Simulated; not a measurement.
## Run report: C2H6BGaO, single-point calculation

C2H6BGaO, set up with RKS wB97X-D/pcseg-2.

The geometry comes from this level: PBE0-D4/def2-TZVP.

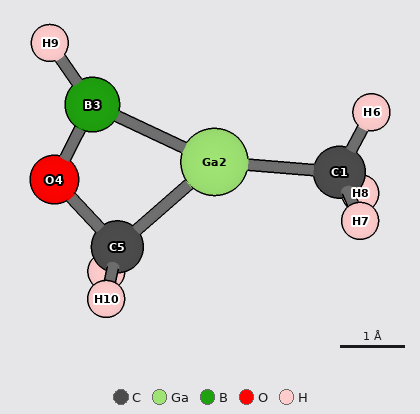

Fig. 1: The structure (ball-and-stick view, seen at a tilt; atoms are numbered from 1 in the order of the input). Sticks mark near contacts.

### Outcome

| quantity | value |
| --- | --- |
| outcome | refused by the program |
| hardware | 4 threads of Arm Neoverse V1, 23 GiB of memory available, shared host |

This input holds a deliberate fault: method. The program refused the input: “YAML parse error: error: line 17 column 19: hamiltonian.xc: no functional is named "wB97X-D" …”

### The input
```yaml
crystal:
  periodic: [false, false, false]
  atoms:
    - {symbol: C, position_ang: [-2.177094, 0.451507, -0.141805]}
    - {symbol: Ga, position_ang: [-0.305315, 0.045131, 0.287552]}
    - {symbol: B, position_ang: [1.411933, -0.375319, 1.462447]}
    - {symbol: O, position_ang: [2.163388, -0.460978, 0.346878]}
    - {symbol: C, position_ang: [1.366330, -0.226212, -0.860288]}
    - {symbol: H, position_ang: [-2.802074, 0.527175, 0.748363]}
    - {symbol: H, position_ang: [-2.235151, 1.394796, -0.692073]}
    - {symbol: H, position_ang: [-2.585664, -0.327667, -0.791418]}
    - {symbol: H, position_ang: [1.913727, -0.541311, 2.536903]}
    - {symbol: H, position_ang: [1.801071, 0.621524, -1.396340]}
    - {symbol: H, position_ang: [1.448838, -1.108646, -1.500208]}
basis:
  gaussian: {orbitals: pcseg-2, fitting: {mean_field: def2-universal-jkfit}}
hamiltonian: {xc: {name: wB97X-D}}
output: {forces: true}
```

Launched with:
```bash
dft run in.yaml --threads 4 --pin off --events-out ev --progress --plain --max-ram 10444MiB
```

### What the program printed
```
Error: YAML parse error: error: line 17 column 19: hamiltonian.xc: no functional is named "wB97X-D"; the names, which are not case-sensitive, are SVWN5, SPW92, PBE, PBE0, PBEsol, revPBE, revPBE0, RPBE, rPW86-PBE, HSE06, wPBEh, LC-wPBE, HISS, HF, BLYP, B3LYP, B3LYP5, BHLYP, CAM-B3LYP, r2SCAN, r2SCANh, r2SCAN0, r2SCAN50, B97, wB97, wB97X, wB97X-V, B97M-V, wB97M-V, B2PLYP, B2GP-PLYP, PBE0-DH, PBE-QIDH
  --> <input>:17:19
   |
15 | basis:
16 |   gaussian: {orbitals: pcseg-2, fitting: {mean_field: def2-universal-jkfit}}
17 | hamiltonian: {xc: {name: wB97X-D}}
   |                   ^ hamiltonian.xc: no functional is named "wB97X-D"; the names, which are not case-sensitive, are SVWN5, SPW92, PBE, PBE0, PBEsol, revPBE, revPBE0, RPBE, rPW86-PBE, HSE06, wPBEh, LC-wPBE, HISS, HF, BLYP, B3LYP, B3LYP5, BHLYP, CAM-B3LYP, r2SCAN, r2SCANh, r2SCAN0, r2SCAN50, B97, wB97, wB97X, wB97X-V, B97M-V, wB97M-V, B2PLYP, B2GP-PLYP, PBE0-DH, PBE-QIDH
18 | output: {forces: true}
   |
```

Time and hardware: the run behind this (11 atoms in its input) lasted 0.05 s of wall time on 4 threads of Arm Neoverse V1. The machine was shared, and the program was a development build.
